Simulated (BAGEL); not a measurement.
# RI-MP2/def2-SVP (density fitting with cc-pvqz-jkfit) run of C4H6O (trans-Crotonaldehyde)

Aim: the energy change on altering one bond length of C4H6O (trans-Crotonaldehyde) at RI-MP2/def2-SVP (density fitting with cc-pvqz-jkfit), from 2 runs. 

The results are computed with BAGEL 1.2.2.

## 1. The structure to begin with

The species is C4H6O (11 atoms), meant as a singlet with charge 0. As SMILES, `C/C=C/C=O`. The coordinates come from a PBE0-D4/def2-TZVP relaxation. This is one conformer, not always the lowest.

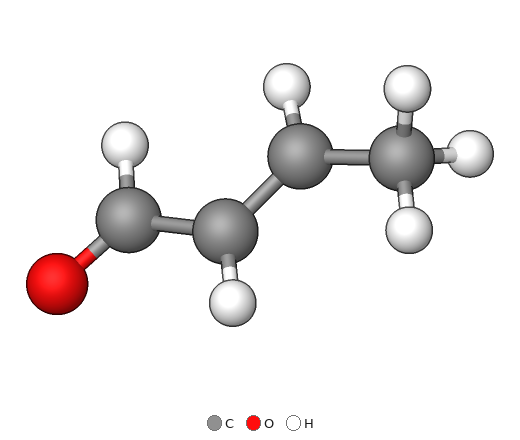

Viewed from a chosen angle; carbon grey, oxygen red, hydrogen white.

## 2. The energy at RI-MP2/def2-SVP (density fitting with cc-pvqz-jkfit)

Input file input.json:

```json
{ "bagel": [

{
  "title": "molecule",
  "basis": "svp",
  "df_basis": "cc-pvqz-jkfit",
  "angstrom": "true",
  "geometry": [
    { "atom": "C", "xyz": [      -0.432600,       0.400540,       1.653910 ] },
    { "atom": "C", "xyz": [      -0.156130,      -0.285030,       0.368750 ] },
    { "atom": "C", "xyz": [       0.273040,       0.298030,      -0.751310 ] },
    { "atom": "C", "xyz": [       0.508950,      -0.492070,      -1.956960 ] },
    { "atom": "O", "xyz": [       0.895640,      -0.044370,      -3.007470 ] },
    { "atom": "H", "xyz": [      -0.242970,       1.472560,       1.592200 ] },
    { "atom": "H", "xyz": [      -1.473330,       0.245560,       1.955970 ] },
    { "atom": "H", "xyz": [       0.185400,      -0.019180,       2.454080 ] },
    { "atom": "H", "xyz": [      -0.321000,      -1.362490,       0.346010 ] },
    { "atom": "H", "xyz": [       0.461820,       1.365990,      -0.812910 ] },
    { "atom": "H", "xyz": [       0.301180,      -1.579560,      -1.842250 ] }
  ]
},

{ "title": "hf" },

{ "title": "mp2", "ncore": 5 }

]}
```

On the command line:

```bash
$ BAGEL_NUM_THREADS=1 BAGEL input.json > input.out
```

Output:

```text
* using 1 threads per process

  ===============================================================
  ===============================================================

  *** Geometry ***

  { "atom" : "C", "xyz" : [     -0.817496,      0.756911,      3.125437 ] },
  { "atom" : "C", "xyz" : [     -0.295043,     -0.538629,      0.696837 ] },
  { "atom" : "C", "xyz" : [      0.515971,      0.563195,     -1.419770 ] },
  { "atom" : "C", "xyz" : [      0.961776,     -0.929878,     -3.698118 ] },
  { "atom" : "O", "xyz" : [      1.692514,     -0.083847,     -5.683295 ] },
  { "atom" : "H", "xyz" : [     -0.459147,      2.782735,      3.008822 ] },
  { "atom" : "H", "xyz" : [     -2.784190,      0.464041,      3.696248 ] },
  { "atom" : "H", "xyz" : [      0.350355,     -0.036245,      4.637539 ] },
  { "atom" : "H", "xyz" : [     -0.606602,     -2.574733,      0.653864 ] },
  { "atom" : "H", "xyz" : [      0.872713,      2.581347,     -1.536177 ] },
  { "atom" : "H", "xyz" : [      0.569148,     -2.984936,     -3.481348 ] },

  Number of auxiliary basis functions:      836

  Since a DF basis is specified, we compute 2- and 3-index integrals:
    o Being stored without compression. Storage requirement is 0.067 GB

  Number of basis functions:      100
  Number of electrons      :       38

    * METHOD: MOLECULE                             0.86

  *** RHF ***

  === Nuclear Repulsion ===
   153.8465702914

      * DIIS with orbital gradients will be used.

  === RHF iteration (svp) ===
      0       -229.41183902          0.01543536           0.15
      1       -229.55696071          0.01044839           0.15
      2       -229.62697631          0.00221651           0.15
      3       -229.63120572          0.00072395           0.15
      4       -229.63171236          0.00017816           0.15
      5       -229.63179337          0.00007641           0.15
      6       -229.63180702          0.00003557           0.15
      7       -229.63180923          0.00000924           0.15
      8       -229.63180938          0.00000364           0.15
      9       -229.63180939          0.00000099           0.15
     10       -229.63180939          0.00000043           0.15
     11       -229.63180939          0.00000019           0.15
     12       -229.63180939          0.00000006           0.16
     13       -229.63180939          0.00000002           0.15
     14       -229.63180939          0.00000001           0.16
     15       -229.63180939          0.00000000           0.15
    * SCF iteration converged.

    * Permanent dipole moment:
           (    0.529813,     0.321374,    -1.594463) a.u.

    * METHOD: HF                                   2.76

  *** RHF ***

  === Nuclear Repulsion ===
   153.8465702914

      * DIIS with orbital gradients will be used.

  === RHF iteration (svp) ===
      0       -229.63180939          0.00000000           0.15
    * SCF iteration converged.

    * Permanent dipole moment:
           (    0.529812,     0.321374,    -1.594462) a.u.

  === DF-MP2 calculation ===

    * freezing 5 orbitals
    * 3-index integral transformation done
    * assembly done

      MP2 correlation energy:   -0.7146049676      0.13

      MP2 total energy:       -230.3464143579

    * METHOD: MP2                                  0.47

  ===============================================================
```

Run time: 4.5 s. Hardware: 1 thread of Arm Neoverse V1, shared host; peak memory 0.21 GiB.

## 3. The distorted shape

Input file calc.json:

```json
{ "bagel": [

{
  "title": "molecule",
  "basis": "svp",
  "df_basis": "cc-pvqz-jkfit",
  "angstrom": true,
  "geometry": [
    { "atom": "C", "xyz": [   -0.300708,    1.262480,    1.672101 ] },
    { "atom": "C", "xyz": [   -0.024238,    0.576910,    0.386941 ] },
    { "atom": "C", "xyz": [    0.404932,    1.159970,   -0.733119 ] },
    { "atom": "C", "xyz": [    0.640842,    0.369870,   -1.938769 ] },
    { "atom": "O", "xyz": [    1.027532,    0.817570,   -2.989279 ] },
    { "atom": "H", "xyz": [   -0.111078,    2.334500,    1.610391 ] },
    { "atom": "H", "xyz": [   -1.341438,    1.107500,    1.974161 ] },
    { "atom": "H", "xyz": [    0.317292,    0.842760,    2.472271 ] },
    { "atom": "H", "xyz": [   -0.321000,   -1.362490,    0.346010 ] },
    { "atom": "H", "xyz": [    0.593712,    2.227930,   -0.794719 ] },
    { "atom": "H", "xyz": [    0.433072,   -0.717620,   -1.824059 ] }
  ]
},
{
  "title": "hf"
},
{
  "title": "mp2",
  "ncore": 5
}

]}
```

On the command line:

```bash
$ BAGEL_NUM_THREADS=1 BAGEL calc.json > calc.out
```

Output:

```text
* using 1 threads per process

  ===============================================================
  ===============================================================

  *** Geometry ***

  { "atom" : "C", "xyz" : [     -0.568256,      2.385741,      3.159813 ] },
  { "atom" : "C", "xyz" : [     -0.045803,      1.090202,      0.731213 ] },
  { "atom" : "C", "xyz" : [      0.765211,      2.192026,     -1.385394 ] },
  { "atom" : "C", "xyz" : [      1.211016,      0.698953,     -3.663742 ] },
  { "atom" : "O", "xyz" : [      1.941754,      1.544983,     -5.648919 ] },
  { "atom" : "H", "xyz" : [     -0.209907,      4.411566,      3.043198 ] },
  { "atom" : "H", "xyz" : [     -2.534950,      2.092872,      3.730624 ] },
  { "atom" : "H", "xyz" : [      0.599595,      1.592586,      4.671915 ] },
  { "atom" : "H", "xyz" : [     -0.606602,     -2.574733,      0.653864 ] },
  { "atom" : "H", "xyz" : [      1.121953,      4.210178,     -1.501801 ] },
  { "atom" : "H", "xyz" : [      0.818387,     -1.356105,     -3.446972 ] },

  Number of auxiliary basis functions:      836

  Since a DF basis is specified, we compute 2- and 3-index integrals:
    o Being stored without compression. Storage requirement is 0.067 GB

  Number of basis functions:      100
  Number of electrons      :       38

    * METHOD: MOLECULE                             0.85

  *** RHF ***

  === Nuclear Repulsion ===
   151.3403011475

      * DIIS with orbital gradients will be used.

  === RHF iteration (svp) ===
      0       -229.24018258          0.01550131           0.16
      1       -229.39953314          0.01069001           0.15
      2       -229.47585522          0.00232002           0.16
      3       -229.48134027          0.00095907           0.15
      4       -229.48242460          0.00029014           0.15
      5       -229.48265805          0.00015105           0.16
      6       -229.48269847          0.00007619           0.15
      7       -229.48271107          0.00002030           0.15
      8       -229.48271169          0.00000685           0.15
      9       -229.48271174          0.00000328           0.15
     10       -229.48271175          0.00000166           0.16
     11       -229.48271176          0.00000037           0.15
     12       -229.48271176          0.00000019           0.16
     13       -229.48271176          0.00000009           0.15
     14       -229.48271176          0.00000004           0.15
     15       -229.48271176          0.00000002           0.15
     16       -229.48271176          0.00000001           0.16
    * SCF iteration converged.

    * Permanent dipole moment:
           (    0.453765,    -0.108727,    -1.569526) a.u.

    * METHOD: HF                                   2.96

  *** RHF ***

  === Nuclear Repulsion ===
   151.3403011475

      * DIIS with orbital gradients will be used.

  === RHF iteration (svp) ===
      0       -229.48271176          0.00000001           0.15
    * SCF iteration converged.

    * Permanent dipole moment:
           (    0.453765,    -0.108727,    -1.569526) a.u.

  === DF-MP2 calculation ===

    * freezing 5 orbitals
    * 3-index integral transformation done
    * assembly done

      MP2 correlation energy:   -0.7330823884      0.13

      MP2 total energy:       -230.2157941451

    * METHOD: MP2                                  0.47

  ===============================================================
```

Run time: 4.5 s. Hardware: 1 thread of Arm Neoverse V1, shared host; peak memory 0.21 GiB.

## 4. What came out

Level: RI-MP2/def2-SVP (density fitting with cc-pvqz-jkfit), 5 core orbitals frozen.

| quantity | value |
| --- | --- |
| first shape: total energy | -230.34641 Eh |
| first shape: correlation energy (5 core orbitals frozen) | -714.6 mEh |
| distorted shape: total energy | -230.21579 Eh |
| distorted shape: correlation energy (5 core orbitals frozen) | -733.1 mEh |
| energy change with the C2–H9 bond stretched from 1.090 to 1.962 Å | 3.554 eV |

What this shows: One bond (distorted shape) is far stretched, which a spin-restricted single reference describes badly; perturbation theory on it can break down and give far too much correlation. With the C2–H9 bond stretched from 1.090 to 1.962 Å the energy rises by 3.55 eV (343 kJ/mol). The first shape isn't relaxed at this level, so the change isn't measured from a minimum. A restricted reference can't describe the breaking bond well at this length.
